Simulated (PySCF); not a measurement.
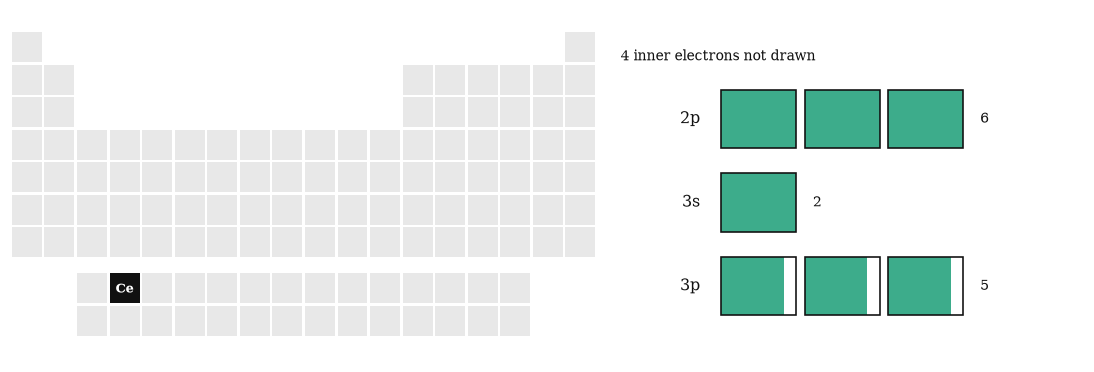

*Left, the place of cerium in the periodic table; right, the outer shells of the nominal configuration: a box for each of the 2l + 1 orbitals, shaded by the share of the shell that is filled, with the electron count at the right.*

# Atomic calculation, with input and output: Ce⁴¹⁺

- system: Ce⁴¹⁺, configuration 1s2 2s2 2p6 3s2 3p5, multiplicity 2.
- method: unrestricted TPSS, even-tempered 16s10p4d4f, non-relativistic, point nucleus (PySCF)

### The input
```python
from pyscf import gto, scf, dft, mp, cc
mol = gto.M(atom="Ce 0 0 0", charge=41, spin=1, symmetry="D2h",
            basis=gto.etbs([(0, 16, 7.7, 2.5), (1, 10, 10, 2.5), (2, 4, 44, 2.7), (3, 4, 66, 2.7)]))
mf = dft.UKS(mol, xc="TPSS")
mf.irrep_nelec = {'Ag': (3, 3), 'B1u': (2, 2), 'B2u': (2, 2), 'B3u': (2, 1)}
mf.kernel()
```

The script is an equivalent of what the driver set up; the driver started from orbitals of its own, so the log can be shorter than this script's would be, and it computed the properties (radii, ⟨L²⟩, response) afterwards. It held the occupations shell by shell, which the script's counts by irreducible representation don't always enforce.

Hardware: 1 CPU thread, shared host.

### Output (extracts)
```
damping factor = 0
level_shift factor = 0
DIIS = <class 'pyscf.scf.diis.CDIIS'>
diis_start_cycle = 1
diis_space = 10
diis_damp = 0
SCF conv_tol = 1e-09
SCF conv_tol_grad = None
number electrons alpha = 9  beta = 8
XC functionals = TPSS
    J. Tao, J. P. Perdew, V. N. Staroverov, and G. E. Scuseria.,  Phys. Rev. Lett. 91, 146401 (2003)
    J. P. Perdew, J. Tao, V. N. Staroverov, and G. E. Scuseria.,  J. Chem. Phys. 120, 6898 (2004)
    J. Tao, J. P. Perdew, V. N. Staroverov, and G. E. Scuseria.,  Phys. Rev. Lett. 91, 146401 (2003)
    J. P. Perdew, J. Tao, V. N. Staroverov, and G. E. Scuseria.,  J. Chem. Phys. 120, 6898 (2004)
cycle= 1 E= -7124.45095916134  delta_E= -0.00955  |g|= 0.0256  |ddm|= 0.0383
cycle= 2 E= -7124.45096481878  delta_E= -5.66e-06  |g|= 0.00102  |ddm|= 0.00109
cycle= 3 E= -7124.45096482818  delta_E= -9.4e-09  |g|= 4.99e-05  |ddm|= 4.05e-05
cycle= 4 E= -7124.45096482821  delta_E= -2.55e-11  |g|= 2.18e-06  |ddm|= 1.99e-06
converged SCF energy = -7124.45096482821  <S^2> = 0.75023652  2S+1 = 2.0002365
```

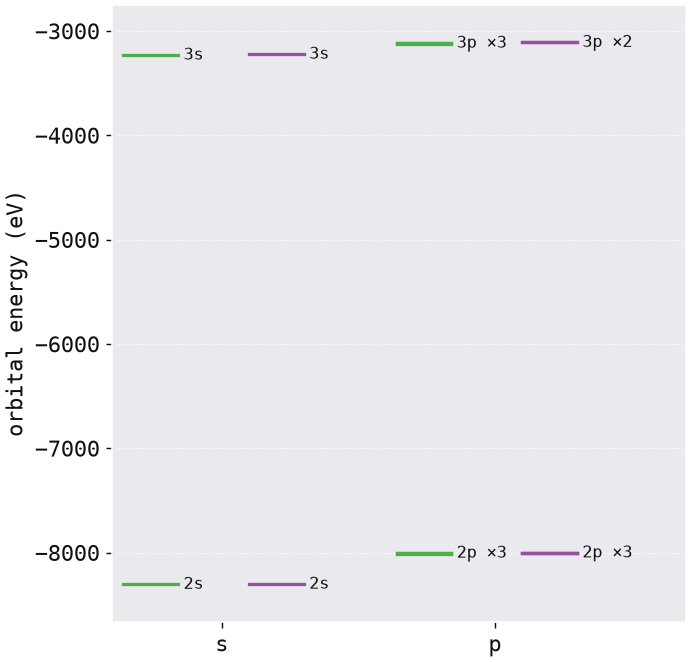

*Orbital energies of the mean field, from the top down to −8303 eV, by angular momentum, α spin at the left of each column and β at the right; ×n counts the orbitals under one label.*

The highest filled orbital is 3p β at −3109 eV, the lowest empty one p β at −3107 eV.

### Key numbers

```
      quantity                  value
       outcome              converged
  total energy     −7124.4510 hartree
kinetic energy      7125.2411 hartree
          ⟨S²⟩                  0.750
          ⟨L²⟩                   2.00
SCF iterations                      4
      CPU time  1 s (integrals apart)
```

### Remarks

Relativity is left out, which matters for an atom this heavy.
